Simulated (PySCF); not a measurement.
**Run report: Si2PH5O4, EPR calculation**

Si2PH5O4, multiplicity 3, SMILES O=P(O)(O)O[Si][SiH3], computed with UKS BHandHLYP, IGLO-III on O P Si, pcH-1 on H, non-relativistic, mean-field spin-orbit, GIAO (PySCF 2.14.0).

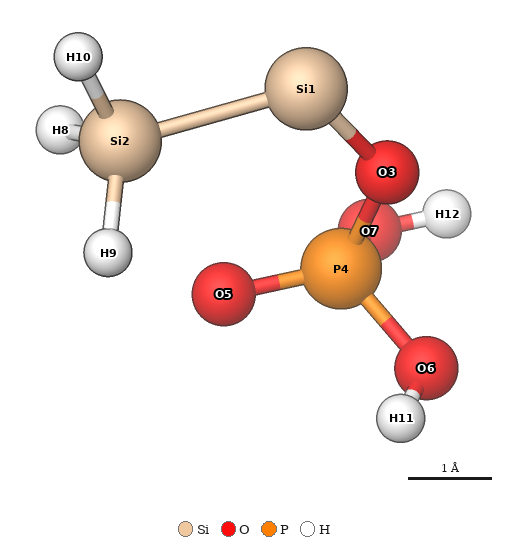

*The structure (ball-and-stick view, seen at a tilt; atoms are numbered from 1 in the order of the input).*

Bond lengths as drawn: H–O 0.97 Å, H–Si 1.49 to 1.50 Å, O–P 1.48 to 1.61 Å, O–Si 1.73 Å and Si–Si 2.35 Å.

Input file
```
{"job": {"kind": "epr", "xc": "BHandHLYP"}, "charge": 0, "multiplicity": 3}
Si     0.978084     1.267471    -1.165475
Si     2.443653    -0.066680     0.100867
O     -0.700780     0.923926    -0.967093
P     -1.298482    -0.058044     0.146615
O     -0.269404    -0.850911     0.850580
O     -2.427489    -0.892373    -0.634883
O     -2.176161     0.877092     1.094308
H      2.318002     0.181120     1.563271
H      2.320288    -1.509447    -0.249501
H      3.771613     0.439701    -0.373414
H     -2.081151    -1.731086    -0.965707
H     -2.839887     1.391636     0.617421
```

The first line tells a small driver script what to run in PySCF; the rest is the geometry in Å.

Launch command:
```bash
OMP_NUM_THREADS=1 python <driver script> task.json out
```

The program's output
```
UKS, coarse grid
  cycle   1  E = -1224.06494978  |g| = 8.65e-01
  cycle   2  E = -1223.97343054  |g| = 1.03e+00
  cycle   3  E = -1224.32360035  |g| = 1.09e-01
  cycle   4  E = -1224.32724673  |g| = 5.27e-02
  cycle   5  E = -1224.32841253  |g| = 9.63e-03
  cycle   6  E = -1224.32852400  |g| = 5.55e-03
  cycle   7  E = -1224.32856245  |g| = 2.79e-03
  cycle   8  E = -1224.32858172  |g| = 8.21e-04
  cycle   9  E = -1224.32858349  |g| = 2.70e-04
UKS, final grid
  cycle   1  E = -1224.32858192  |g| = 1.90e-04
  cycle   2  E = -1224.32858195  |g| = 1.58e-04
  cycle   3  E = -1224.32858197  |g| = 5.60e-05
  cycle   4  E = -1224.32858197  |g| = 3.52e-05
  cycle   5  E = -1224.32858198  |g| = 6.41e-06
E = -1224.32858198 Eh   <S^2> = 2.0056 (exact 2.0000)
g shifts (ppm)      1          2          3
  rmc          -148       -148       -148
  gc             28         50         32
  oz_so       -1689       -404        214
  total       -1808       -501         99
hyperfine (MHz)  atom isotope    a_iso     a_fc   dipolar eigenvalues
    0  29Si    -389.60    -391.18    -65.20    -19.25     84.45
    1  29Si     -78.29     -78.45    -29.42     13.86     15.56
    2   17O     -39.02     -38.97     -8.46      1.26      7.20
    3   31P      29.36      29.44     -3.65     -3.19      6.84
    4   17O      -0.89      -0.89     -1.05      0.38      0.67
    5   17O      -0.47      -0.47     -0.79      0.39      0.40
    6   17O      -0.19      -0.19     -0.74      0.35      0.39
    7    1H      37.38      37.38     -2.83     -0.56      3.39
    8    1H      36.87      36.87     -2.83     -0.57      3.40
    9    1H      -4.67      -4.68     -2.64     -1.84      4.49
   10    1H      -0.11      -0.12     -0.93     -0.66      1.59
   11    1H      -0.08      -0.08     -0.96     -0.81      1.77
zero-field splitting (cm-1)  D = -0.2500  E = -0.0238  (spin-spin 0.1813, spin-orbit -0.4262)
```

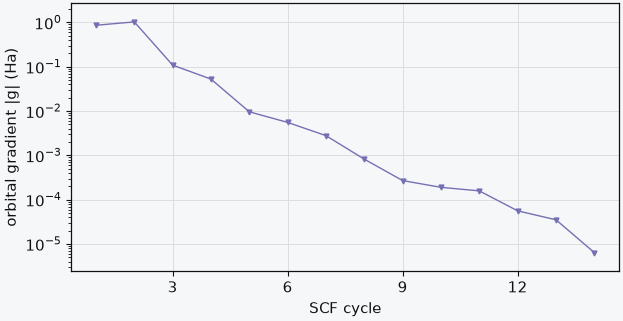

*Convergence of the self-consistent field: orbital gradient |g| against the SCF cycle.*

All cycles printed in the log are drawn one after another.

Results in brief

| quantity | value |
| --- | --- |
| outcome | converged |
| total energy | −1224.328582 hartree |
| ⟨S²⟩ | 2.006 |
| isotropic g | 2.0016 |
| hardware | 1 CPU thread, shared host |
| wall time | 3.5 min |
| peak memory | 1.3 GiB |

Hardware: one thread of Intel Xeon Platinum 8259CL. The machine was shared with other jobs.
